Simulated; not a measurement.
# The crystal structure of Cd₄TeSe₃

Cd₄TeSe₃ (space group P4̄3m, No. 215), a = 6.109 Å. This is the relaxed structure, by LDA.

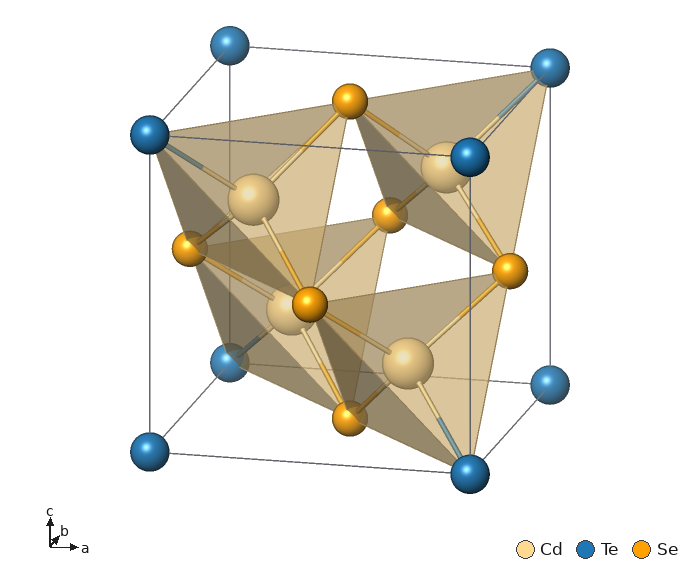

The Cd atoms sit inside the shaded polyhedra. Thin lines mark the conventional cell.

Around each Cd lie three Se and one Te, at the corners of a tetrahedron, three at 2.62 Å and one at 2.74 Å. Each Te is bound to four Cd. Each Se is bound to four Cd. Taken together, the bonds run through the whole crystal in three dimensions.

The conventional cell holds 1 formula unit in 227.9 Å³, which makes a density of 5.93 g/cm³. This arrangement was built for the calculation; it isn't taken from a measured crystal.

The run (cell relaxation, LDA, Cd4TeSe3, 8 atoms, k-mesh 6×6×6, cutoff 420 eV) took 13 s on 8 threads of Arm Neoverse V2, shared host.
